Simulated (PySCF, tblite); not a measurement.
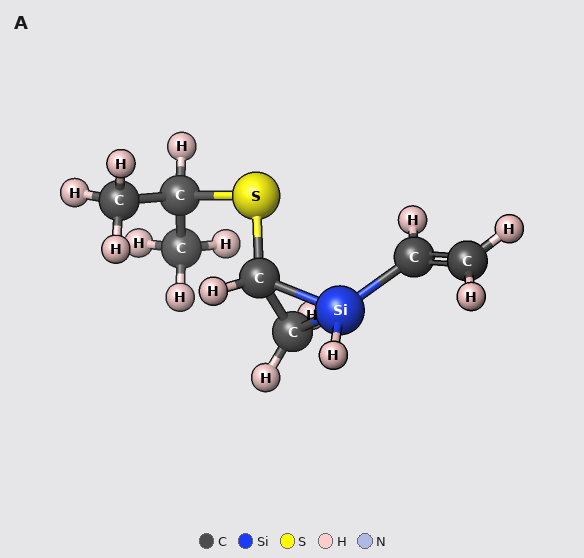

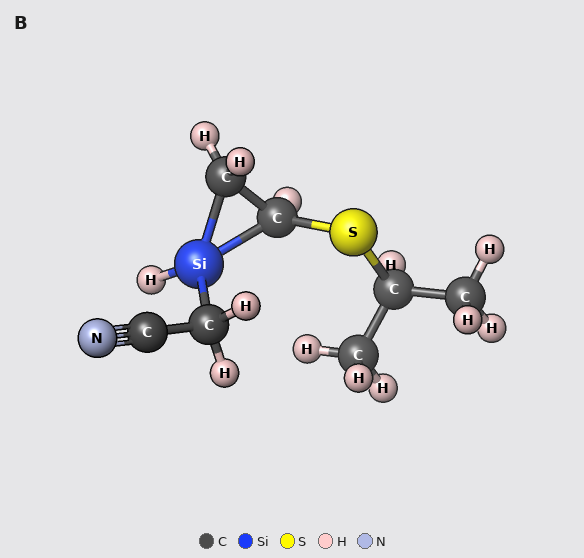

Two related species, optimised with GFN2-xTB; properties computed with PySCF 2.14.0. Both: charge 0, singlet.

What are A and B?

A is C7H14SSi (C=C[Si@@H]1C[C@@H]1SC(C)C), B is C7H13NSSi (CC(C)S[C@@H]1C[Si@@H]1CC#N).

Compare them. With PBE0/pcSseg-1: dipole moment (D), HOMO–LUMO gap (eV), HOMO energy (Kohn–Sham orbital) (eV), shielding of Si (ppm), Hirshfeld charge of Si (e), IAO charge of Si (e). With GFN2-xTB: mean Si–C length (Å), mean Si–H length (Å).

```csv
quantity,A,B
dipole moment (D),1.06,4.70
HOMO–LUMO gap (eV),5.44,6.12
HOMO energy (Kohn–Sham orbital) (eV),−6.08,−6.19
shielding of Si (ppm),474.3,456.2
Hirshfeld charge of Si (e),0.33,0.35
IAO charge of Si (e),0.80,0.80
mean Si–C length (Å),1.883,1.895
mean Si–H length (Å),1.454,1.450
```

Each is one conformer, and GFN2-xTB frequency runs at these geometries show minima.

The geometry is semi-empirical. Around Si such bond lengths and angles can be off by a tenth of an ångström or more and by several degrees, and values that hang on the shape move with them.

Wall times with 23 atoms in the input: PBE0/pcSseg-1 NMR shielding in PySCF (2 runs), 2 to 2.1 min each. They ran on one thread of Arm Neoverse N1. The hosts were shared with other jobs, which can slow a run.
